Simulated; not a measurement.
**GeF4 (GeF4): geometry optimisation**

The task: find the minimum of GeF4 (GeF4) nearest to the start.

The runs use an electronic-structure code; RKS B3LYP-D4/def2-SVPD.

## Step 1: Where the work starts

5 atoms, charge 0, spin multiplicity 1.

Atoms are counted from 1 here; the program's logs count them from 0.

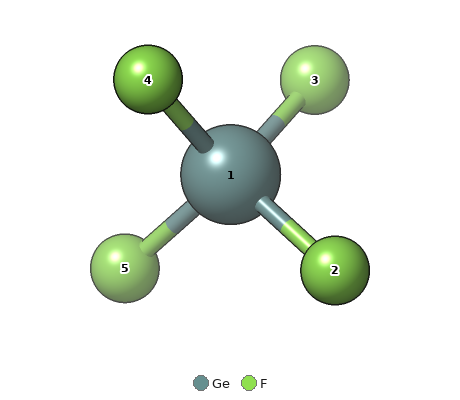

The starting geometry (germanium teal, fluorine green); atoms are numbered from 1 in the order of the file.

Geometry (Å):

```
Ge    0.00000   -0.00001   -0.00001
F     0.01121   -0.01843    1.72882
F     1.62660    0.01084   -0.58602
F    -0.82270    1.41517   -0.55657
F    -0.81512   -1.40757   -0.58624
```

## Step 2: Relaxation

Contents of input.yaml:

```yaml
crystal:
  periodic: [false, false, false]
  atoms:
    - { symbol: Ge, position_ang: [3.0e-06, -8.0e-06, -1.1e-05] }
    - { symbol: F, position_ang: [0.011211, -0.018429, 1.728824] }
    - { symbol: F, position_ang: [1.626595, 0.010838, -0.586018] }
    - { symbol: F, position_ang: [-0.822701, 1.415172, -0.556569] }
    - { symbol: F, position_ang: [-0.815118, -1.407573, -0.586236] }
basis:
  gaussian: { orbitals: def2-SVPD }
hamiltonian:
  xc: { name: B3LYP }
  dispersion: d4
output:
  forces: true
relax:
  f_tol: 0.003
  max_steps: 120
```

Run with:

```bash
dft run input.yaml --threads 1 --pin off --max-ram 2560MiB --backend cpu --events-out ev --progress --plain --runs-dir out
```

The program printed, cut to the lines that bear on the results:

```text
Warning: RAYON_NUM_THREADS=1 ignored (pool sized by the plan → 1); use --threads N
[...]
Functional definition: B3LYP
[...]
1286 factors; integrals over basis functions are off by at most 2.2e-4 eV
[...]
mean field -67375.72603492 eV, -2476.0122628759 hartree, gradient 1.6e-5 eV, S^2 0.000000; 0 other end points of the search recorded, 0 dependent functions left out
[...]
reference -67375.72629702 eV, -2476.0122725078 hartree; 34, 34 occupied and 96, 96 virtual orbitals, 1286 factors
relax step   1: F+E_penalty+E_count = -67375.86436395 eV  Δ(F+E_penalty+E_count) = +0.000e0 eV  max|allowed force component| = 5.069e-1 eV/Å  Δτ_max = 0.0000 Å  (25 SCF iters, accepted)
[...]
relax step   3: F+E_penalty+E_count = -67375.88082658 eV  Δ(F+E_penalty+E_count) = -3.252e-3 eV  max|allowed force component| = 7.056e-3 eV/Å  Δτ_max = 0.0073 Å  (29 SCF iters, accepted)
[...]
relax step   4: F+E_penalty+E_count = -67375.88082958 eV  Δ(F+E_penalty+E_count) = -3.002e-6 eV  max|allowed force component| = 8.651e-4 eV/Å  Δτ_max = 0.0002 Å  (19 SCF iters, accepted)
1286 factors; integrals over basis functions are off by at most 2.4e-4 eV
mean field -67375.74169568 eV, -2476.0128383982 hartree, gradient 2.7e-5 eV, S^2 0.000000; 1 other end points of the search recorded, 0 dependent functions left out
[...]
reference -67375.74195739 eV, -2476.0128480158 hartree; 34, 34 occupied and 96, 96 virtual orbitals, 1286 factors
Total energy: -67375.88109129 eV, -2476.0179610923 hartree
Atom 0 at    -0.000002     0.000001    -0.000004 Å, force    -0.000000     0.000000     0.000000 eV/Å
Atom 1 at     0.010747    -0.018136     1.712867 Å, force    -0.000129     0.000053    -0.000865 eV/Å
Atom 2 at     1.611444     0.010604    -0.580951 Å, force    -0.000857    -0.000049     0.000177 eV/Å
Atom 3 at    -0.814936     1.402313    -0.551159 Å, force     0.000470    -0.000639     0.000374 eV/Å
Atom 4 at    -0.807262    -1.394781    -0.580763 Å, force     0.000517     0.000634     0.000314 eV/Å
Dipole moment:     0.000000    -0.000000    -0.000000 e Å
```

Wall time 33 s (1 thread of Arm Neoverse V1, shared host); peak memory 0.33 GiB.

Energy and force along the way:

```tsv
step	energy from step 1 (eV)	largest force component (eV/Å)
1	0.0000	0.5069
2	-0.0132	0.2293
3	-0.0165	0.0071
4	-0.0165	0.0009
```

Bond lengths before and after, largest changes first:

```tsv
bond	before (Å)	after (Å)	change (Å)
Ge1–F2	1.729	1.713	-0.016
Ge1–F4	1.729	1.713	-0.016
Ge1–F3	1.729	1.713	-0.016
Ge1–F5	1.729	1.713	-0.016
```

## Step 3: Outcome

| quantity | value |
| --- | --- |
| energy gained | 0.0165 eV |
| root mean square move | 0.014 Å |
| dipole moment | 0.00 D |

**Reading.** Bond lengths: Ge1–F2 1.713 Å, Ge1–F3 1.713 Å, Ge1–F4 1.713 Å, Ge1–F5 1.713 Å. Angles: F2–Ge1–F3 109.5°, F2–Ge1–F4 109.5°, F2–Ge1–F5 109.5°, F3–Ge1–F4 109.5°, F3–Ge1–F5 109.5°, F4–Ge1–F5 109.5°. No frequencies were computed here.
